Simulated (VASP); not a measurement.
# SnS monolayer and its bilayer, part 6 of 6

What are the lattice, gap and band positions of SnS monolayer, and what does a second sheet change?

VASP 6.6.1, plane waves and PAW; the level of theory is named at each step.

So far. Step 15 (A rigid stacking): Energy at zero smearing: -19.09016 eV.

### 17. Levels and bands of the bilayer

Level of this step: optB86b-vdW; plane waves and PAW (Sn, S) (VASP).

The same static run as for one sheet shows what the neighbour does to the levels.

INCAR

```
SYSTEM = SnS
PREC = Normal
ENCUT = 350
EDIFF = 1E-06
NELM = 120
ISMEAR = 0
SIGMA = 0.03
LREAL = .FALSE.
ALGO = Fast
GGA = MK
AGGAC = 0
LUSE_VDW = .TRUE.
PARAM1 = 0.1234
PARAM2 = 1
LASPH = .TRUE.
NBANDS = 28
LORBIT = 11
LWAVE = .FALSE.
LCHARG = .FALSE.
KPAR = 4
IDIPOL = 3
LDIPOL = .TRUE.
DIPOL = 0.5 0.5 0.5
LVHAR = .TRUE.
LVACPOTAV = .TRUE.
NEDOS = 1500
```

POSCAR

```
SnS
1.0
    4.1421318310      0.0000000000      0.0000000000
    0.0000000000      4.0561850646      0.0000000000
    0.0000000000      0.0000000000     25.9979052088
Sn S
4 4
Direct
    0.0888305465      0.0000000000      0.4462916837
    0.5837559147      0.5000000000      0.3342439380
    0.0837559147      0.5000000000      0.6657560620
    0.5888305465      0.0000000000      0.5537083163
    0.5339257571      0.5000000000      0.4339547107
    0.0334877816      0.0000000000      0.3466139037
    0.5334877816      0.0000000000      0.6533860963
    0.0339257571      0.5000000000      0.5660452893
```

KPOINTS

```
Automatic mesh
0
Gamma
7 8 1
0 0 0
```

KPOINTS_OPT

```
Line mode
14
Line-mode
Reciprocal
  0.00000000   0.00000000   0.00000000 GAMMA
 -0.50000000   0.00000000   0.00000000 X

 -0.50000000   0.00000000   0.00000000 X
 -0.50000000  -0.50000000   0.00000000 S

 -0.50000000  -0.50000000   0.00000000 S
  0.00000000  -0.50000000   0.00000000 Y

  0.00000000  -0.50000000   0.00000000 Y
  0.00000000   0.00000000   0.00000000 GAMMA

  0.00000000   0.00000000   0.00000000 GAMMA
 -0.50000000  -0.50000000   0.00000000 S
```

PAW data sets: Sn and S (PBE family, release 64).

Launch:

```sh
> mpirun -np 4 vasp_std
```

The program printed:

```text
[... set-up lines as in an earlier step ...]
 entering main loop
       N       E                     dE             d eps       ncg     rms          rms(c)
DAV:   1     0.249931733336E+03    0.24993E+03   -0.11041E+04  1120   0.783E+02
DAV:   2     0.155801601291E+02   -0.23435E+03   -0.22712E+03  1640   0.166E+02
DAV:   3    -0.192952676334E+02   -0.34875E+02   -0.34442E+02  1324   0.690E+01
DAV:   4    -0.209270525882E+02   -0.16318E+01   -0.16247E+01  1564   0.169E+01
DAV:   5    -0.209714078046E+02   -0.44355E-01   -0.44303E-01  1516   0.288E+00    0.111E+01
RMM:   6    -0.194404217451E+02    0.15310E+01   -0.32426E+00  1151   0.570E+00    0.719E+00
RMM:   7    -0.195129943126E+02   -0.72573E-01   -0.22867E+00  1246   0.448E+00    0.273E+00
RMM:   8    -0.194456516594E+02    0.67343E-01   -0.55877E-01  1194   0.276E+00    0.637E-01
RMM:   9    -0.194299096157E+02    0.15742E-01   -0.54853E-02  1392   0.991E-01    0.144E-01
RMM:  10    -0.194303561975E+02   -0.44658E-03   -0.20860E-02  1648   0.433E-01    0.140E-01
RMM:  11    -0.194281605874E+02    0.21956E-02   -0.80308E-03  1394   0.304E-01    0.939E-02
RMM:  12    -0.194274342373E+02    0.72635E-03   -0.12375E-03  1423   0.139E-01    0.500E-02
RMM:  13    -0.194266080735E+02    0.82616E-03   -0.10584E-03  1473   0.101E-01    0.465E-02
RMM:  14    -0.194265079274E+02    0.10015E-03   -0.20899E-04  1496   0.474E-02    0.216E-02
RMM:  15    -0.194265177036E+02   -0.97762E-05   -0.75847E-05  1407   0.423E-02    0.886E-03
RMM:  16    -0.194265603926E+02   -0.42689E-04   -0.48723E-05  1387   0.211E-02    0.938E-03
RMM:  17    -0.194266221198E+02   -0.61727E-04   -0.71178E-05  1488   0.210E-02    0.320E-03
RMM:  18    -0.194266328615E+02   -0.10742E-04   -0.95614E-06  1271   0.994E-03    0.774E-03
RMM:  19    -0.194266579014E+02   -0.25040E-04   -0.39656E-06  1104   0.671E-03    0.203E-03
RMM:  20    -0.194266818777E+02   -0.23976E-04   -0.67948E-06  1204   0.769E-03    0.315E-03
RMM:  21    -0.194267032015E+02   -0.21324E-04   -0.33357E-06  1141   0.485E-03    0.772E-04
RMM:  22    -0.194267104368E+02   -0.72352E-05   -0.10370E-06   990   0.282E-03    0.483E-04
RMM:  23    -0.194267173603E+02   -0.69235E-05   -0.18731E-06   995   0.308E-03    0.341E-04
RMM:  24    -0.194267194950E+02   -0.21347E-05   -0.43157E-07   820   0.205E-03    0.161E-04
RMM:  25    -0.194267202196E+02   -0.72464E-06   -0.21006E-07   723   0.157E-03
 [... a notice as in an earlier step ...]

   1 F= -.19426720E+02 E0= -.19426720E+02  d E =-.235666E-11
 Start KPOINTS_OPT (optional k-point list driver)
k-point batch [1-20\70]
       N       E                     dE             ncg
DAV:   1     0.463005986039E+03   -0.94285E+04     1120
DAV:   2    -0.381188637800E+04   -0.42749E+04     1720
DAV:   3    -0.446261842127E+04   -0.65073E+03     1340
DAV:   4    -0.449178504329E+04   -0.29167E+02     1684
DAV:   5    -0.449238729759E+04   -0.60225E+00     1520
DAV:   6    -0.449241061163E+04   -0.23314E-01     1752
DAV:   7    -0.449241124032E+04   -0.62868E-03     1512
DAV:   8    -0.449241127655E+04   -0.36229E-04     1596
DAV:   9    -0.449241127752E+04   -0.97310E-06     1184
[...]
k-point batch [61-70\70]
       N       E                     dE             ncg
DAV:   1     0.750387172338E+03   -0.76262E+04      560
DAV:   2    -0.147744044098E+04   -0.22278E+04      756
DAV:   3    -0.178798950076E+04   -0.31055E+03      664
DAV:   4    -0.180258867127E+04   -0.14599E+02      816
DAV:   5    -0.180285944449E+04   -0.27077E+00      744
DAV:   6    -0.180287149475E+04   -0.12050E-01      832
DAV:   7    -0.180287193558E+04   -0.44083E-03      760
DAV:   8    -0.180287196346E+04   -0.27881E-04      720
DAV:   9    -0.180287196452E+04   -0.10545E-05      616
DAV:  10    -0.180287196462E+04   -0.96300E-07      480
```

It took 2.9 min on 4 MPI ranks of AMD EPYC 7R43, shared host; peak memory 2.1 GiB.

OUTCAR, selected parts (step 17):

```text
   NELECT =      40.0000    total number of electrons

 E-fermi :  -0.4562

 k-point     1 :       0.0000    0.0000    0.0000
  band No.  band energies     occupation
    ...
     16      -2.5751      2.00000
     17      -2.4405      2.00000
     18      -2.4405      2.00000
     19      -0.9066      2.00000
     20      -0.8860      2.00000
     21       0.4422      0.00000
     22       1.8185      0.00000
     23       2.8110      0.00000
     24       2.8915      0.00000
     25       3.1415      0.00000
    ...

Total vdW correction in eV:     11.4190881

  Total        0.2370311      0.1439750     -0.0571793      0.0000000      0.0000000      0.0000000
  in kB        0.8694325      0.5281017     -0.2097343      0.0000000      0.0000000      0.0000000
  external PRESSURE =       0.3959333 kB  Pullay stress =       0.0000000 kB

 POSITION                                       TOTAL-FORCE (eV/Angst)
 -----------------------------------------------------------------------------------
      0.36795      0.00000     11.60265         0.003446      0.000000      0.013467
      2.41799      2.02809      8.68964        -0.001387      0.000000      0.002886
      0.34693      2.02809     17.30826        -0.001387      0.000000     -0.002886
      2.43901      0.00000     14.39526         0.003446      0.000000     -0.013467
      2.21159      2.02809     11.28191         0.000353      0.000000     -0.003323
      0.13871      0.00000      9.01124        -0.002412      0.000000     -0.002474
      2.20978      0.00000     16.98667        -0.002412      0.000000      0.002474
      0.14052      2.02809     14.71599         0.000353      0.000000      0.003323
 -----------------------------------------------------------------------------------
    total drift:                                0.003532      0.000000     -0.000003

  FREE ENERGIE OF THE ION-ELECTRON SYSTEM (eV)
  ---------------------------------------------------
  free  energy   TOTEN  =       -19.4267202196 eV

  energy  without entropy=      -19.4267202196  energy(sigma->0) =      -19.42672022

Total vdW correction in eV:     11.4190798

 vacuum level on the upper side and lower side of the slab         4.007         4.007

[... 9 parts as in an earlier step ...]

[... 9 further parts left out ...]
```

This step gave:

- electronic cycles: 25
- free energy (TOTEN): -19.43 eV
- Fermi energy: -0.4562 eV
- least gap on mesh and path: 0.9999 eV
- least direct gap on mesh and path: 1.154 eV
- vacuum levels: 4.007, 4.007 eV
- ionisation potentials of the upper and lower face: 4.565, 4.565 eV
- electron affinities of the upper and lower face: 3.565, 3.565 eV

The electronic bands at the labelled points (eV, zero at the valence-band top; v1 is the highest filled band, c1 the lowest empty one):

```
point     v4     v3     v2     v1    c1    c2    c3    c4
    Γ  -1.88  -1.88  -0.35  -0.33  1.00  2.38  3.37  3.45
    X  -0.68  -0.68  -0.27  -0.27  1.59  1.59  1.97  1.97
    S  -1.83  -1.83  -1.75  -1.75  3.02  3.02  3.33  3.33
    Y  -0.88  -0.54  -0.50  -0.03  1.57  1.70  1.70  1.75
    Γ  -1.88  -1.88  -0.35  -0.33  1.00  2.38  3.37  3.45
    S  -1.83  -1.83  -1.75  -1.75  3.02  3.02  3.33  3.33
```

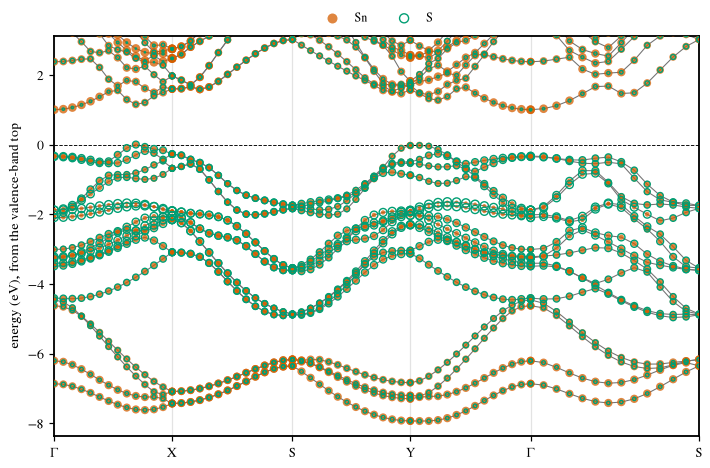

Electronic bands along the path; dots are coloured as in the legend, and their area grows with the weight.

The planar average of the electrostatic potential oscillates, so the rows of the table below give means over windows of 2.5 Å about each position, cut where the curve ends. Its maxima inside the range that stand out by 2 % of the span (Å: eV): 10.2: 2.17, 13.0: 2.90, 15.8: 2.17. Its minima: 9.0: -13.4, 11.4: -13.5, 14.6: -13.5, 17.0: -13.4.

Zero at the Fermi level. Table of planar average of the electrostatic potential by height; means over each step:

```
height (Å)  planar average of the electrostatic potential (eV)
       0.0                                                4.47
       2.5                                                4.47
       5.0                                                4.46
       7.5                                             0.00833
      10.0                                               -5.43
      12.5                                               -3.08
      15.0                                               -5.38
      17.5                                               -5.35
      20.0                                                4.34
      22.5                                                4.47
      25.0                                                4.47
```

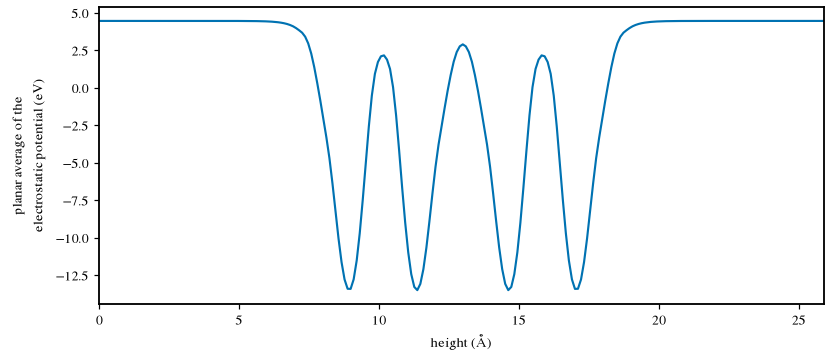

Planar average of the electrostatic potential, plotted against height.

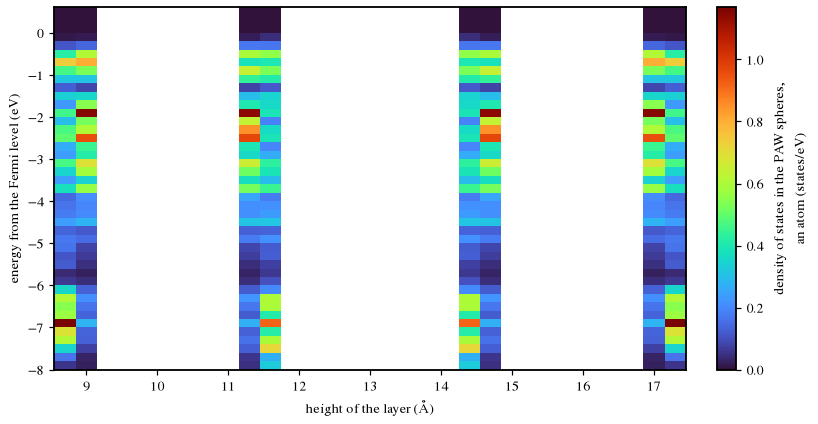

Density of states in the PAW spheres, an atom over height of the layer and energy from the Fermi level.

The map of layer states is cut here 0.5 eV above the Fermi level, so it leaves out the states above that.

The vacuum level lies 4.56 eV above the highest filled level at the upper face; both faces agree, as the slab has next to no dipole.

The program found no field-free point at its default tolerance, but its printed level agrees with the flat part of the planar average.

### 18. Putting the energies together

This step: monolayer and bilayer, optB86b-vdW; plane waves and PAW + nonlocal (VASP 6.6.1).

No new run; the numbers come from the runs before.

Numbers from this step:

| Item | Value |
| --- | --- |
| polarisability per area of the slab or monolayer | 0.4387 Å |
| gap with spin orbit | 1.366 eV |
| binding energy | -35.52 meV/Å² |
| interlayer gap | 2.793 Å |
| bilayer gap | 0.9999 eV |
| bilayer level below vacuum | 4.565 eV |
| lattice a | 4.142 Å |
| lattice b | 4.056 Å |
| thickness | 2.949 Å |
| monolayer gap | 1.376 eV |
| ionisation potential at the upper face | 4.683 eV |

VASP counts both for electrons: a positive EFIELD is a field along -c, and a positive dipole, in electrons times A, points along -c. Field, by row:

```
EFIELD (eV/Å)  dipole along z of the monolayer (e Å)  energy change of the monolayer (eV)
         -0.1                               -0.05119                            -0.002563
            0                                      0                                    0
          0.1                                0.05119                            -0.002563
```

Rigid sheets, 3.1 Å apart. Stackings, by row:

```
                              stacking  energy above the lowest (meV/Å²)
     same orientation, shift 0.00 0.50                                 0
turned by 180 degrees, shift 0.50 0.00                          0.004942
     same orientation, shift 0.50 0.00                            0.7657
turned by 180 degrees, shift 0.00 0.50                             2.295
     same orientation, shift 0.00 0.00                             7.902
turned by 180 degrees, shift 0.00 0.00                             8.551
turned by 180 degrees, shift 0.50 0.50                             16.82
     same orientation, shift 0.50 0.50                             21.92
```

The polarisability is the slope of the dipole against the field, as a volume for each unit of area.

### 19. What came out

| Item | Value |
| --- | --- |
| lattice a | 4.14 Å |
| monolayer gap | 1.38 eV |
| gap with spin orbit | 1.37 eV |
| binding energy | -35.5 meV/Å² |
| interlayer gap | 2.79 Å |
| bilayer gap | 1.000 eV |
| polarisability per area of the slab or monolayer | 0.439 Å |

What this shows: The monolayer relaxes to a = 4.142 Å and b = 4.056 Å and has a gap of 1.38 eV. The ionisation potential is 4.68 eV at both faces. Of 8 rigid stackings the lowest has the upper sheet in the same orientation and shifted by (0.00, 0.50) in cell vectors, and the highest lies 21.9 meV/Å² above it. Relaxed, the sheets lie 2.79 Å apart and bind by 35.5 meV/Å². The next stacking lies close, and only the lowest was relaxed, so the order could change. The second sheet narrows the gap, to 1.00 eV. All runs are without spin polarisation. The bilayer keeps the monolayer's lattice, and only high-symmetry stackings were tried. Semilocal gaps are too small. Levels against the vacuum, binding and the bilayer's gap are without spin-orbit coupling. A relaxation stopped short of its threshold, at a residual force of 0.01 eV/Å, so the energy of that state, where it is used, is an upper bound.

[Lines on the potential files, build, host, timing and source positions are cut from VASP's logs without a mark.]

[Logs are printed without paths, hosts, clocks, repeated set-up lines and the standing remarks that a program may print on its own settings, such as how far it seeks lower states.]

[Hosts, paths, dates, database ids (printed as entryN), source tags and the programs' standing remarks are cut or masked in the printed files.]

[Runs that stopped without an error message from VASP are left out.]

[In band tables of VASP the shares of atoms and orbitals are scaled to a sum of 1 inside the atoms' spheres.]
